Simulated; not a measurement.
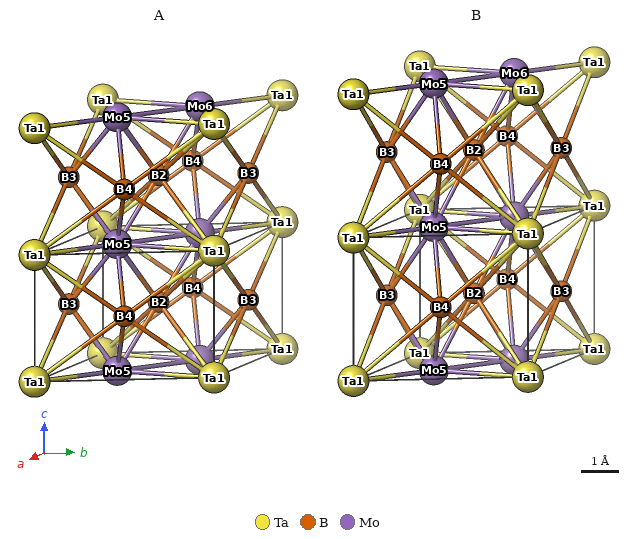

Two geometries of solid TaB3Mo2 (a generated structure, set up in P6/mmm) (coarse preliminary run), drawn at one scale. One is the start of a relaxation, the other its converged end. A ball-and-stick model of the cell of the calculation, repeated 1 × 1 × 2 with one cell outlined, seen slightly off an axis.

These are results of DFT PBE, scalar-relativistic, plane waves, PAW, not measurements. (plane-wave cutoff 420 eV; k-point mesh 6 × 6 × 4; occupations gaussian; smearing width 0.1 eV; no spin polarisation; cell and atoms relaxed; force threshold 0.04 eV/Å; at most 70 steps)

**Which geometry has the lower energy?**

Structure A is the relaxed one. After 4 accepted moves (5 points after the start) the energy has fallen by 151 meV per atom. All forces vanish by symmetry, so only the cell relaxes. Pressure: −14.30 GPa at the start and −0.17 GPa at the end. At 1 point the geometry stayed and the basis and grid were re-selected for the new cell (energy shift of 0.1 meV per atom at most each time). The atoms keep their places relative to the cell (all moves are under 0.005 Å). Cell: a = b 4.774 → 4.910 Å (+2.9 %), c 3.944 → 3.488 Å (−11.6 %). Volume −6.4 %. Some distances before and after: B2–Mo5 2.406 → 2.248 Å, Ta1–B2 3.096 → 3.012 Å, Mo5–Mo6 2.756 → 2.835 Å, Ta1–Mo5 2.756 → 2.835 Å. The space group stays P6/mmm (No. 191).

Limits of the set-up: the k-point mesh may be coarse for a cell with partly filled bands.

The PBE cell relaxation behind this (6 atoms in its input) took 20 s of wall time on one thread of Arm Neoverse V1, with a peak memory of 0.37 GiB. The command was `dft run input.yaml --threads 1 --pin off --max-ram 2560MiB --backend cpu --events-out ev --progress --plain --runs-dir out`. The host was shared with other jobs. The program was a development build.
